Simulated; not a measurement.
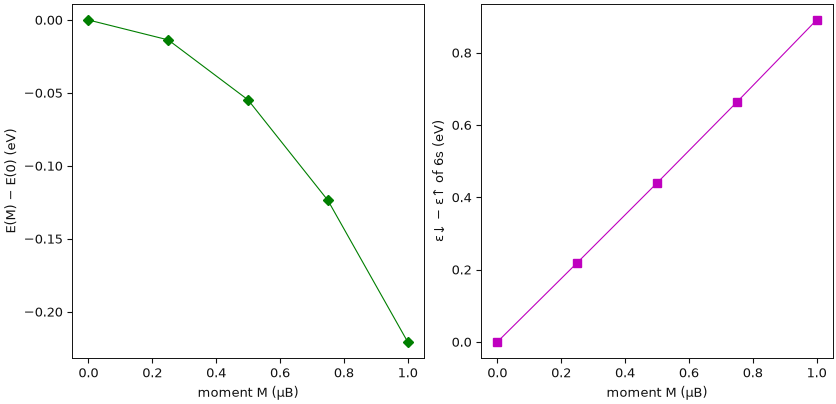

For Pb³⁺ in [Xe] 4f14 5d10 6s1, the spin moment of the 6s shell is fixed at a series of values. Computed with the in-house radial solver: scalar-relativistic Kohn-Sham, LDA (Slater exchange, Perdew-Wang correlation), spin-polarised, spherical densities, finite nucleus. The plot shows the energy and the exchange splitting.

### Describe both curves.

The energy falls with the moment, to −0.221 eV at M = 1 μB, the largest moment run; with one electron or hole in the shell the exact energy would hardly depend on M, so most of the fall is the functional's fractional-spin error. A fit E = −I M²/4 gives an exchange integral I of about 0.88 eV, and the exchange splitting grows nearly in proportion to M, to 0.891 eV (0.89 eV per μB).

Timing: 5 timed runs behind this took 0.27 to 0.29 s of wall time each (median 0.27 s), on one thread (processor not recorded).
